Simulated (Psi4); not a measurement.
## Run report: AlBH4O, single-point calculation

The run: single-point calculation of AlBH4O, SMILES B[O][AlH2]. Method and program: OMP2/cc-pVDZ-DK, RHF, DKH3 (Psi4 1.11).

The geometry comes from this level: GFN2-xTB.

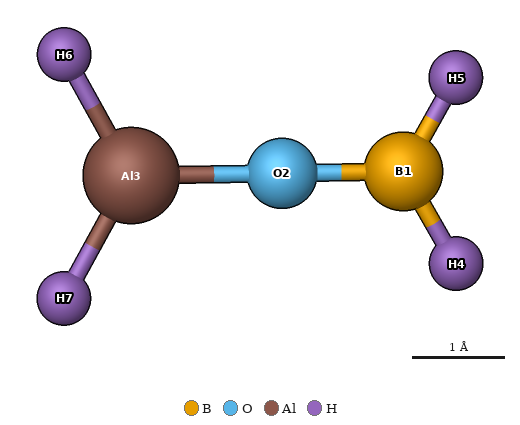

*The structure (ball-and-stick view, seen on its broad side; atoms are numbered from 1 in the order of the input). Sticks mark near contacts.*

Bond lengths as drawn: Al–H 1.53 Å, Al–O 1.66 Å, B–H 1.18 Å and B–O 1.34 Å.

**The input (albh4o.py)**
```python
import psi4

psi4.set_memory('1600 MB')
psi4.set_num_threads(1)
psi4.set_output_file('output.dat', False)

with open('albh4o.xyz') as f:
    atoms = ''.join(f.readlines()[2:])
geom = psi4.geometry('0 1\n' + atoms + '')

psi4.set_options({
    'reference': 'rhf',
    'scf_type': 'df',
    'mp2_type': 'df',
    'num_frozen_uocc': 4,
    'relativistic': 'dkh',
    'dkh_order': 3,
})

E = psi4.energy('omp2/cc-pVDZ-DK', molecule=geom)
print('E =', round(E, 9))
for k, v in sorted(psi4.core.scalar_variables().items()):
    print(f'{k:45s} {v:18.10f}')
```

**File albh4o.xyz**
```
7
AlBH4O
B     -1.239790     0.460500    -0.755050
O     -0.151010     0.055000    -0.092790
Al     1.203290    -0.447170     0.732080
H     -1.722060    -0.243360    -1.565440
H     -1.702020     1.516540    -0.519180
H      1.819640     0.486770     1.781480
H      1.791950    -1.828280     0.418900
```

Hardware: 1 thread of Intel Xeon (Granite Rapids), 16 GiB of memory available, shared host.

Launch command:
```bash
python albh4o.py
```

**The program's output**
```
Psi4 1.11 release

Relativistic analytic gradients are not implemented yet, re-routing to finite differences.
    For method 'OMP2', SCF Algorithm Type (re)set to DISK_DF.

   => Loading Basis Set <=

    Name: CC-PVDZ-DK
    Role: ORBITAL
    Keyword: BASIS

         ---------------------------------------------------------
                                   SCF
                              RHF Reference
                        1 Threads,   1525 MiB Core
         ---------------------------------------------------------

  ==> Geometry <==

    Molecular point group: c1
    Full point group: C1

    Geometry (in Angstrom), charge = 0, multiplicity = 1:

       Center              X                  Y                   Z               Mass
    ------------   -----------------  -----------------  -----------------  -----------------
         B           -1.525757169138     0.567101299544    -0.928663875807    11.009305360000
         O           -0.436977169138     0.161601299544    -0.266403875807    15.994914619570
         AL           0.917322830862    -0.340568700456     0.558466124193    26.981538530000
         H           -2.008027169138    -0.136758700456    -1.739053875807     1.007825032230
         H           -1.987987169138     1.623141299544    -0.692793875807     1.007825032230
         H            1.533672830862     0.593371299544     1.607866124193     1.007825032230
         H            1.505982830862    -1.721678700456     0.245286124193     1.007825032230

  Running in c1 symmetry.

  Rotational constants: A =      2.93215  B =      0.17435  C =      0.16457 [cm^-1]
  Rotational constants: A =  87903.77701  B =   5226.89123  C =   4933.53781 [MHz]
  Nuclear repulsion =   86.754310919700998

  Charge       = 0
  Multiplicity = 1
  Electrons    = 30
  Nalpha       = 15
  Nbeta        = 15

  ==> Algorithm <==

  SCF Algorithm Type is DISK_DF.
  DIIS enabled.
  MOM disabled.
  Fractional occupation disabled.
  Guess Type is SAD.
  Energy threshold   = 1.00e-08
  Density threshold  = 1.00e-08
  Integral threshold = 1.00e-12

  ==> Primary Basis <==

  Basis Set: CC-PVDZ-DK
    Blend: CC-PVDZ-DK
    Number of shells: 32
    Number of basis functions: 66
    Number of Cartesian functions: 69
    Spherical Harmonics?: true
    Max angular momentum: 2

   => Loading Basis Set <=

    Name: (CC-PVDZ-DK AUX)
    Role: JKFIT
    Keyword: DF_BASIS_SCF

   => Loading Basis Set <=

    Name: (CC-PVDZ-DK AUX)
    Role: DECON
    Keyword: BASIS_RELATIVISTIC

  ==> Integral Setup <==

  ==> DiskDFJK: Density-Fitted J/K Matrices <==

    J tasked:                  Yes
    K tasked:                  Yes
    wK tasked:                  No
    Integrals threads:           1
    Memory [MiB]:             1144
    Algorithm:                Core
    Integral Cache:           SAVE
    Schwarz Cutoff:          1E-12
    Fitting Condition:       1E-10

   => Auxiliary Basis Set <=

  Basis Set: (CC-PVDZ-DK AUX)
    Blend: DEF2-UNIVERSAL-JKFIT
    Number of shells: 112
    Number of basis functions: 352
    Number of Cartesian functions: 417
    Spherical Harmonics?: true
    Max angular momentum: 4

    Computing 3-order Douglas-Kroll-Hess integrals.
    Adding Douglas-Kroll-Hess corrections to the potential integrals.
  Minimum eigenvalue in the overlap matrix is 1.3539544173E-02.
  Reciprocal condition number of the overlap matrix is 3.1555246947E-03.
    Using symmetric orthogonalization.

  ==> Pre-Iterations <==

  SCF Guess: Superposition of Atomic Densities via on-the-fly atomic UHF (no occupation information).

   -------------------------
    Irrep   Nso     Nmo
   -------------------------
     A         66      66
   -------------------------
    Total      66      66
   -------------------------

  ==> Iterations <==

                           Total Energy        Delta E     RMS |[F,P]|

   @DF-RHF iter SAD:  -343.14602871206955   -3.43146e+02   0.00000e+00
   @DF-RHF iter   1:  -344.27776539575734   -1.13174e+00   6.71146e-03 ADIIS/DIIS
   @DF-RHF iter   2:  -344.31885576403306   -4.10904e-02   4.82082e-03 ADIIS/DIIS
   @DF-RHF iter   3:  -344.35532309523774   -3.64673e-02   3.09621e-04 ADIIS/DIIS
   @DF-RHF iter   4:  -344.35563956001704   -3.16465e-04   3.13734e-05 DIIS
   @DF-RHF iter   5:  -344.35564386933748   -4.30932e-06   8.57455e-06 DIIS
   @DF-RHF iter   6:  -344.35564423340639   -3.64069e-07   1.88914e-06 DIIS
   @DF-RHF iter   7:  -344.35564425907199   -2.56656e-08   3.76121e-07 DIIS
   @DF-RHF iter   8:  -344.35564425998240   -9.10404e-10   6.33054e-08 DIIS
   @DF-RHF iter   9:  -344.35564426001048   -2.80806e-11   1.48337e-08 DIIS
   @DF-RHF iter  10:  -344.35564426001213   -1.64846e-12   2.90682e-09 DIIS
  Energy and wave function converged.

  ==> Post-Iterations <==

    Orbital Energies [Eh]
    ---------------------

    Doubly Occupied:

       1A    -58.612837     2A    -20.564457     3A     -7.626329
       4A     -4.928598     5A     -3.224031     6A     -3.223394
       7A     -3.220839     8A     -1.335553     9A     -0.757683
      10A     -0.598181    11A     -0.592745    12A     -0.537709
      13A     -0.526048    14A     -0.452318    15A     -0.409177

    Virtual:

      16A      0.051977    17A      0.130573    18A      0.131250
      19A      0.158670    20A      0.190592    21A      0.269095
      22A      0.293591    23A      0.306398    24A      0.368698
      25A      0.373753    26A      0.384575    27A      0.396095
      28A      0.413922    29A      0.437112    30A      0.450831
      31A      0.517445    32A      0.543959    33A      0.579673
      34A      0.587965    35A      0.710496    36A      0.802587
      37A      0.862846    38A      0.867285    39A      0.881458
      40A      1.002734    41A      1.056132    42A      1.087901
      43A      1.305045    44A      1.442250    45A      1.471071
      46A      1.497153    47A      1.500465    48A      1.663787
      49A      1.730770    50A      1.779319    51A      1.850499
      52A      1.869338    53A      1.889686    54A      1.953452
      55A      2.057284    56A      2.059291    57A      2.198332
      58A      2.322441    59A      2.382376    60A      2.597412
      61A      2.664263    62A      3.009740    63A      3.126097
      64A      3.184156    65A      3.472032    66A      3.640527

    Final Occupation by Irrep:
              A
    DOCC [    15 ]
    NA   [    15 ]
    NB   [    15 ]

  @DF-RHF Final Energy:  -344.35564426001213

   => Energetics <=

    Nuclear Repulsion Energy =             86.7543109197009983
    One-Electron Energy =                -649.0001112893173740
    Two-Electron Energy =                 217.8901561096042485
    Total Energy =                       -344.3556442600121272

Computation Completed

Properties will be evaluated at   0.000000,   0.000000,   0.000000 [a0]

Properties computed using the SCF density matrix

 Multipole Moments:

 ------------------------------------------------------------------------------------
     Multipole            Electronic (a.u.)      Nuclear  (a.u.)        Total (a.u.)
 ------------------------------------------------------------------------------------

 L = 1.  Multiply by 2.5417464519 to convert [e a0] to [Debye]
 Dipole X            :          0.5625484           -0.2943533            0.2681950
 Dipole Y            :         -0.2108768            0.1114919           -0.0993848
 Dipole Z            :          0.3377537           -0.1760965            0.1616572
 Magnitude           :                                                    0.3285406

 ------------------------------------------------------------------------------------

	total time  =          1 seconds =       0.02 minutes
  Constructing Basis Sets for DFOCC...

   => Loading Basis Set <=

    Name: (CC-PVDZ-DK AUX)
    Role: JKFIT
    Keyword: DF_BASIS_SCF

   => Loading Basis Set <=

    Name: (CC-PVDZ-DK AUX)
    Role: RIFIT
    Keyword: DF_BASIS_CC

  Module DFOCC Options:
  ----------------------------------------------------------------------------
  ACTIVE                        => (empty)
  BASIS_RELATIVISTIC            => (empty)
  BENCH                         => (empty)
  CC_DIIS_MAX_VECS              => (empty)
  CC_DIIS_MIN_VECS              => (empty)
  CC_LAMBDA                     => (empty)
  CC_MAXITER                    => (empty)
  CC_TYPE                       => (empty)
  CHOLESKY                      => FALSE           !
  CHOLESKY_TOLERANCE            => (empty)
  CI_TYPE                       => (empty)
  COMPUT_S2                     => (empty)
  CUBEPROP_BASIS_FUNCTIONS      => (empty)
  CUBEPROP_FILEPATH             => (empty)
  CUBEPROP_ISOCONTOUR_THRESHOLD => (empty)
  CUBEPROP_ORBITALS             => (empty)
  CUBEPROP_TASKS                => (empty)
  CUBIC_BASIS_TOLERANCE         => (empty)
  CUBIC_BLOCK_MAX_POINTS        => (empty)
  CUBIC_GRID_OVERAGE            => (empty)
  CUBIC_GRID_SPACING            => (empty)
  CUTOFF                        => (empty)
  DDX                           => (empty)
  DEBUG                         => (empty)
  DERTYPE                       => (empty)
  DF_BASIS_CC                   => (empty)
  DIE_IF_NOT_CONVERGED          => (empty)
  DKH_ORDER                     => 3               !
  DOCC                          => (empty)
  DO_DIIS                       => (empty)
  DO_LEVEL_SHIFT                => (empty)
  DO_SCS                        => FALSE           !
  DO_SOS                        => FALSE           !
  E3_SCALE                      => (empty)
  EKT_IP                        => (empty)
  EXTERNAL_POTENTIAL_SYMMETRY   => (empty)
  E_CONVERGENCE                 => 1e-06           !
  FREEZE_CORE                   => (empty)
  FREEZE_CORE_POLICY            => (empty)
  FROZEN_DOCC                   => (empty)
  FROZEN_UOCC                   => (empty)
  HESS_TYPE                     => (empty)
  INTEGRAL_CUTOFF               => (empty)
  INTEGRAL_PACKAGE              => (empty)
  LEVEL_SHIFT                   => (empty)
  LINEQ_SOLVER                  => (empty)
  LITERAL_CFOUR                 => (empty)
  LS_THC_BASIS_TOLERANCE        => (empty)
  LS_THC_DF                     => (empty)
  LS_THC_PRUNING_SCHEME         => (empty)
  LS_THC_RADIAL_POINTS          => (empty)
  LS_THC_SPHERICAL_POINTS       => (empty)
  LS_THC_S_EPSILON              => (empty)
  LS_THC_WEIGHTS_TOLERANCE      => (empty)
  MAT_NUM_COLUMN_PRINT          => (empty)
  MAX_MOGRAD_CONVERGENCE        => (empty)
  MAX_RADIAL_MOMENT             => (empty)
  MBIS_D_CONVERGENCE            => (empty)
  MBIS_MAXITER                  => (empty)
  MBIS_PRUNING_SCHEME           => (empty)
  MBIS_RADIAL_POINTS            => (empty)
  MBIS_SPHERICAL_POINTS         => (empty)
  MOLDEN_WITH_VIRTUAL           => (empty)
  MOLDEN_WRITE                  => (empty)
  MO_DIIS_NUM_VECS              => (empty)
  MO_MAXITER                    => (empty)
  MO_STEP_MAX                   => (empty)
  MP2_AMP_TYPE                  => (empty)
  MP2_OS_SCALE                  => (empty)
  MP2_SOS_SCALE                 => (empty)
  MP2_SOS_SCALE2                => (empty)
  MP2_SS_SCALE                  => (empty)
  MP2_TYPE                      => DF              !
  MP_TYPE                       => (empty)
  NAT_ORBS                      => FALSE           !
  NUM_FROZEN_DOCC               => (empty)
  NUM_FROZEN_UOCC               => 4               !
  NUM_GPUS                      => (empty)
  OCC_ORBS_PRINT                => (empty)
  OEPROP                        => (empty)
  OO_SCALE                      => (empty)
  OPT_METHOD                    => (empty)
  ORBITAL_OPTIMIZER_PACKAGE     => (empty)
  ORB_OPT                       => TRUE            !
  ORB_RESP_SOLVER               => (empty)
  ORTH_TYPE                     => (empty)
  PARENT_SYMMETRY               => (empty)
  PCG_BETA_TYPE                 => (empty)
  PCG_CONVERGENCE               => (empty)
  PCG_MAXITER                   => (empty)
  PCM                           => (empty)
  PE                            => (empty)
  PPL_TYPE                      => (empty)
  PRINT                         => (empty)
  PRINT_NOONS                   => (empty)
  PROPERTIES                    => (empty)
  PROPERTIES_ORIGIN             => (empty)
  PUREAM                        => (empty)
  QCHF                          => (empty)
  QC_MODULE                     => (empty)
  RAS1                          => (empty)
  RAS2                          => (empty)
  RAS3                          => (empty)
  RAS4                          => (empty)
  READ_SCF_3INDEX               => (empty)
  REGULARIZATION                => (empty)
  REG_PARAM                     => (empty)
  RELATIVISTIC                  => DKH             !
  REMP_A                        => (empty)
  RESTRICTED_DOCC               => (empty)
  RESTRICTED_UOCC               => (empty)
  RMS_MOGRAD_CONVERGENCE        => (empty)
  R_CONVERGENCE                 => (empty)
  SCF_TYPE                      => DISK_DF         !
  SCREENING                     => (empty)
  SCS_TYPE                      => (empty)
  SOCC                          => (empty)
  SOS_TYPE                      => (empty)
  TRIPLES_IABC_TYPE             => (empty)
  WFN                           => (empty)
  WFN_TYPE                      => DF-OMP2         !
  WRITER_FILE_LABEL             => (empty)
  ZORA_BASIS_TOLERANCE          => (empty)
  ZORA_NR_DEBUG                 => (empty)
  ZORA_PRUNING_SCHEME           => (empty)
  ZORA_RADIAL_POINTS            => (empty)
  ZORA_SPHERICAL_POINTS         => (empty)

	Warning: cc_lambda option is changed to TRUE
	For this residual convergence, default PCG convergence is:     1.00e-07
	For this energy convergence, default RMS orbital gradient is:     3.16e-07
	For this energy convergence, default MAX orbital gradient is:     2.00e-06

 ==============================================================================
 ==============================================================================
 ==============================================================================

                      DF-OMP2 (DF-OO-MP2)

 ==============================================================================
 ==============================================================================
 ==============================================================================

	MO Hessian type is changed to 'HF'
```

**Standard output**
```
Traceback (most recent call last):
  [frames left out]
RuntimeError:
Fatal Error: Frozen virtual approximation is not available for orbital-optimized methods.
```

**Outcome**

- outcome: refused by the program

**What went wrong**

Settings chosen away from the usual ones: num_frozen_uocc set to 4. The program refused the input: “Fatal Error: Frozen virtual approximation is not available for orbital-optimized methods.”

The Psi4 run behind this (7 atoms in its input) lasted 2.6 s of wall time on one thread of Intel Xeon 6975P-C (Granite Rapids). The machine was shared with other jobs.
